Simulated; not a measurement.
# States layer by layer in Si/Fe(100)

The density of states of Si/Fe(100), projected onto the atoms of each layer (PBE, 5 × 5 k-points in the plane). Symbols along the top name the layers, the dashed line is the Fermi level. The brightest or darkest 1 % of values share one colour.

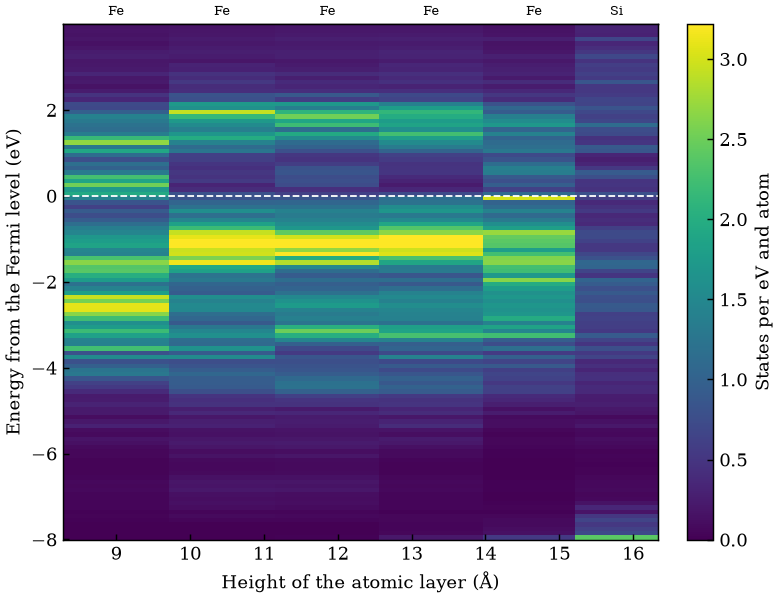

Within 1 eV of the Fermi level the Fe layers at 9.0 and 14.7 Å have the most states, 1.36 per eV and atom, and the Si layer at 15.8 Å the fewest, 0.52. There is one Si atom to 16.5 Å² of surface. Si sits on the upper face alone, in hollows; whether it would rather sit elsewhere isn't told here. The lower face is bare.

Unless a measurement is named, the values are calculated.

The run (relaxation of atoms and DOS, PBE, spin-polarised, Fe10Si, 22 atoms, k-mesh 5×5×1, cutoff 420 eV) took 13 min on 4 threads of Arm Neoverse V1, shared host.
